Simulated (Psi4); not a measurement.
BCl2O: property calculation (part 1 of 2)

System: BCl2O, multiplicity 2, SMILES [O]B(Cl)Cl.
Method: BLYP/6-311G*, UKS, dispersion D3(0) (Psi4 1.11).

The geometry comes from this level: PBE0-D4/def2-TZVP.

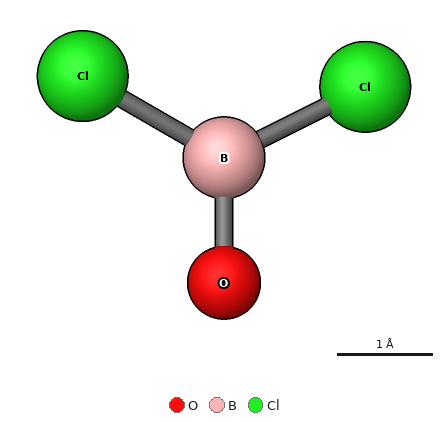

*The structure as given in the input (ball-and-stick view, seen at a tilt).*

## The input (bcl2o.inp)
```
memory 1600 mb

molecule m {
  0 2
  O      0.30103337    -2.21683772    -1.47417535
  B      0.04062911    -0.14305227    -0.08636048
  Cl    -2.86142330     0.35489057     1.39423993
  Cl     2.62464061     1.89142688     0.12793446
  units au
  symmetry c1
  no_reorient
  no_com
}

set basis 6-311G*
set reference uks
set scf_type direct
set guess modhuckel
set maxiter 60

energy_value, wavefunction = energy('blyp-d3zero2b', return_wfn=True)
oeprop(wavefunction, 'NO_OCCUPATIONS', 'MAYER_INDICES', 'MULTIPOLE(3)', 'WIBERG_LOWDIN_INDICES')
print_variables()
```

Machine: 1 thread of Intel Xeon (Granite Rapids), 64 GiB of memory available, shared host.

Launched with:
```bash
psi4 bcl2o.inp bcl2o.out -n 1
```

## Log
```
Psi4 1.11 release

   => Loading Basis Set <=

    Name: 6-311G*
    Role: ORBITAL
    Keyword: BASIS

   => BLYP-D3: Empirical Dispersion <=

        s6 =       1.000000
        s8 =       1.682000
       sr6 =       1.094000
    alpha6 =      14.000000
       sr8 =       1.000000

         ---------------------------------------------------------
                                   SCF
                              UKS Reference
                        1 Threads,   1525 MiB Core
         ---------------------------------------------------------

  ==> Geometry <==

    Molecular point group: c1
    Full point group: C1

    Geometry (in Bohr), charge = 0, multiplicity = 2:

       Center              X                  Y                   Z               Mass
    ------------   -----------------  -----------------  -----------------  -----------------
         O            0.301033370000    -2.216837720000    -1.474175350000    15.994914619570
         B            0.040629110000    -0.143052270000    -0.086360480000    11.009305360000
         CL          -2.861423300000     0.354890570000     1.394239930000    34.968852682000
         CL           2.624640610000     1.891426880000     0.127934460000    34.968852682000

  Running in c1 symmetry.

  Rotational constants: A =      0.24589  B =      0.10107  C =      0.07163 [cm^-1]
  Rotational constants: A =   7371.74631  B =   3030.11520  C =   2147.52586 [MHz]
  Nuclear repulsion =  171.614520431146673

  Charge       = 0
  Multiplicity = 2
  Electrons    = 47
  Nalpha       = 24
  Nbeta        = 23

  ==> Algorithm <==

  SCF Algorithm Type is DIRECT.
  DIIS enabled.
  MOM disabled.
  Fractional occupation disabled.
  Guess Type is MODHUCKEL.
  Energy threshold   = 1.00e-06
  Density threshold  = 1.00e-06
  Integral threshold = 1.00e-12

  ==> Primary Basis <==

  Basis Set: 6-311G*
    Blend: 6-311G*
    Number of shells: 40
    Number of basis functions: 88
    Number of Cartesian functions: 92
    Spherical Harmonics?: true
    Max angular momentum: 2

  ==> DFT Potential <==

   => LibXC <=

    Version 7.1.2

   => Composite Functional: BLYP-D3ZERO2B <=

    BLYP GGA Exchange-Correlation Functional

    Deriv               =              1
    GGA                 =           TRUE
    Meta                =          FALSE

    Exchange Hybrid     =          FALSE
    MP2 Hybrid          =          FALSE

   => Exchange Functionals <=

    1.0000     XC_GGA_X_B88

   => Correlation Functionals <=

    1.0000     XC_GGA_C_LYP

   => LibXC Density Thresholds  <==

    XC_GGA_C_LYP:  1.00E-14
    XC_GGA_X_B88:  1.00E-15

   => Molecular Quadrature <=

    Radial Scheme          =       TREUTLER
    Pruning Scheme         =           NONE
    Nuclear Scheme         =       TREUTLER

    Blocking Scheme        =         OCTREE
    BS radius alpha        =              1
    Pruning alpha          =              1
    Radial Points          =             75
    Spherical Points       =            302
    Total Points           =          84523
    Total Blocks           =            711
    Max Points             =            256
    Max Functions          =             81
    Weights Tolerance      =       1.00E-15

   => Loading Basis Set <=

    Name: (6-311G* AUX)
    Role: JKFIT
    Keyword: DF_BASIS_SCF

  Starting with a DF guess...

  ==> Integral Setup <==

  DFHelper Memory: AOs need 0.024 GiB; user supplied 0.963 GiB.
  SCF_SUBTYPE=INCORE selected. In-core MEM_DF algorithm will be used.
  Using in-core AOs.

  ==> MemDFJK: Density-Fitted J/K Matrices <==

    J tasked:                   Yes
    K tasked:                    No
    wK tasked:                   No
    Memory [MiB]:               986
    Algorithm:                 Core
    Schwarz Cutoff:           1E-12
    Mask sparsity (%):       6.0950
    Fitting Condition:        1E-10

   => Auxiliary Basis Set <=

  Basis Set: (6-311G* AUX)
    Blend: CC-PVTZ-JKFIT
    Number of shells: 124
    Number of basis functions: 400
    Number of Cartesian functions: 482
    Spherical Harmonics?: true
    Max angular momentum: 4

  Cached 100.0% of DFT collocation blocks in 0.154 [GiB].

  Minimum eigenvalue in the overlap matrix is 1.4369016524E-02.
  Reciprocal condition number of the overlap matrix is 3.3339453331E-03.
    Using symmetric orthogonalization.

  ==> Pre-Iterations <==

   -------------------------------------------------------
    Irrep   Nso     Nmo     Nalpha   Nbeta   Ndocc  Nsocc
   -------------------------------------------------------
     A         88      88      24      23      23       1
   -------------------------------------------------------
    Total      88      88      24      23      23       1
   -------------------------------------------------------

  ==> Iterations <==

                           Total Energy        Delta E     RMS |[F,P]|

   @DF-UKS iter   1: -1019.69654457159334   -1.01970e+03   2.05203e-02 ADIIS/DIIS
   @DF-UKS iter   2: -1017.23300518837550    2.46354e+00   2.94009e-02 ADIIS/DIIS
   @DF-UKS iter   3: -1019.84308262383558   -2.61008e+00   1.46461e-02 ADIIS/DIIS
   @DF-UKS iter   4: -1020.24576760635523   -4.02685e-01   9.09425e-03 ADIIS/DIIS
   @DF-UKS iter   5: -1020.51785122186345   -2.72084e-01   3.18478e-03 ADIIS/DIIS
   @DF-UKS iter   6: -1020.54857062791814   -3.07194e-02   1.89227e-03 ADIIS/DIIS
   @DF-UKS iter   7: -1020.56347512512480   -1.49045e-02   4.28783e-04 ADIIS/DIIS
   @DF-UKS iter   8: -1020.56417179567381   -6.96671e-04   4.97001e-05 DIIS
   @DF-UKS iter   9: -1020.56417754417271   -5.74850e-06   2.43309e-05 DIIS
   @DF-UKS iter  10: -1020.56417988570183   -2.34153e-06   6.57880e-06 DIIS
   @DF-UKS iter  11: -1020.56418004431248   -1.58611e-07   3.19099e-06 DIIS
   @DF-UKS iter  12: -1020.56418008801290   -4.37004e-08   1.35303e-06 DIIS
   @DF-UKS iter  13: -1020.56418009575566   -7.74276e-09   3.70891e-07 DIIS

  DF guess converged.

  ==> DirectJK: Integral-Direct J/K Matrices <==

    J tasked:                  Yes
    K tasked:                   No
    wK tasked:                  No
    Integrals threads:           1
    Screening Type:           CSAM
    Screening Cutoff:        1E-12
    Incremental Fock:           No

   @UKS iter  14: -1020.56414617409735   -1.02056e+03   1.51323e-06 DIIS
   @UKS iter  15: -1020.56414618686733   -1.27700e-08   6.27437e-07 DIIS
  Energy and wave function converged.

  ==> Post-Iterations <==

   Electrons on quadrature grid:
      Nalpha   =   23.9999998656 ; deviation = -1.344e-07
      Nbeta    =   23.0000006840 ; deviation = 6.840e-07
      Ntotal   =   47.0000005496 ; deviation = 5.496e-07

   @Spin Contamination Metric:   3.088883137E-03
   @S^2 Expected:                7.500000000E-01
   @S^2 Observed:                7.530888831E-01
   @S   Expected:                5.000000000E-01
   @S   Observed:                5.000000000E-01

    Orbital Energies [Eh]
    ---------------------

    Alpha Occupied:

       1A   -100.791649     2A   -100.791646     3A    -18.843322
       4A     -9.221090     5A     -9.221063     6A     -7.052989
       7A     -7.052986     8A     -7.046481     9A     -7.046478
      10A     -7.045627    11A     -7.045625    12A     -6.643793
      13A     -0.948571    14A     -0.807493    15A     -0.788441
      16A     -0.474335    17A     -0.442562    18A     -0.407816
      19A     -0.383356    20A     -0.340760    21A     -0.328119
      22A     -0.318148    23A     -0.310766    24A     -0.301243

    Alpha Virtual:

      25A     -0.046408    26A      0.006747    27A      0.089969
      28A      0.117020    29A      0.172382    30A      0.174622
      31A      0.208159    32A      0.223802    33A      0.238843
      34A      0.263767    35A      0.271158    36A      0.291047
      37A      0.297013    38A      0.405189    39A      0.512141
      40A      0.615235    41A      0.648391    42A      0.672653
      43A      0.719466    44A      0.724419    45A      0.763059
      46A      0.764561    47A      0.771356    48A      0.781023
      49A      0.811544    50A      0.829795    51A      0.915272
      52A      0.956268    53A      1.027199    54A      1.079535
      55A      1.154239    56A      1.220742    57A      1.250220
      58A      1.325219    59A      1.474625    60A      1.633665
      61A      2.017968    62A      2.027344    63A      2.041017
      64A      2.061571    65A      2.064537    66A      2.151396
      67A      2.285316    68A      2.350405    69A      2.682069
      70A      2.740438    71A      2.983648    72A      3.049663
      73A      3.291090    74A      4.638349    75A      4.671285
      76A      5.016502    77A      9.442820    78A      9.533678
      79A     14.053576    80A     25.216828    81A     25.229108
      82A     25.238746    83A     25.271848    84A     25.667541
      85A     25.758340    86A     49.283621    87A    214.640279
      88A    214.737785

    Beta Occupied:

       1A   -100.790741     2A   -100.790739     3A    -18.825072
       4A     -9.220249     5A     -9.220221     6A     -7.051688
       7A     -7.051686     8A     -7.045113     9A     -7.045111
      10A     -7.044769    11A     -7.044766    12A     -6.644618
      13A     -0.910171    14A     -0.800812    15A     -0.783444
      16A     -0.468853    17A     -0.424299    18A     -0.393684
      19A     -0.377407    20A     -0.318328    21A     -0.316098
      22A     -0.311407    23A     -0.298274

    Beta Virtual:

      24A     -0.250768    25A     -0.044150    26A      0.008291
      27A      0.095673    28A      0.121585    29A      0.173720
      30A      0.176966    31A      0.208146    32A      0.226421
      33A      0.239829    34A      0.264467    35A      0.273409
      36A      0.296673    37A      0.301550    38A      0.410465
      39A      0.513566    40A      0.623372    41A      0.650641
      42A      0.683474    43A      0.728918    44A      0.734744
      45A      0.769768    46A      0.771795    47A      0.775956
      48A      0.783653    49A      0.816516    50A      0.837589
      51A      0.949455    52A      0.964134    53A      1.027761
      54A      1.084948    55A      1.155288    56A      1.237385
      57A      1.256542    58A      1.332998    59A      1.483223
      60A      1.631859    61A      2.024698    62A      2.029233
      63A      2.042251    64A      2.062666    65A      2.071986
      66A      2.156229    67A      2.292796    68A      2.352650
      69A      2.745549    70A      2.798622    71A      2.994668
      72A      3.105455    73A      3.322226    74A      4.658639
      75A      4.763430    76A      5.034673    77A      9.444767
      78A      9.535521    79A     14.052685    80A     25.217687
      81A     25.229978    82A     25.241862    83A     25.275964
      84A     25.670153    85A     25.759912    86A     49.306145
      87A    214.641289    88A    214.738794

    Final Occupation by Irrep:
              A
    DOCC [    23 ]
    SOCC [     1 ]
    NA   [    24 ]
    NB   [    23 ]

  @UKS Final Energy: -1020.56414618686733
```

The Psi4 run behind this (4 atoms in its input) needed 7.2 s of wall time on one thread of Intel Xeon 6975P-C (Granite Rapids). The machine was shared, so the time is rough.
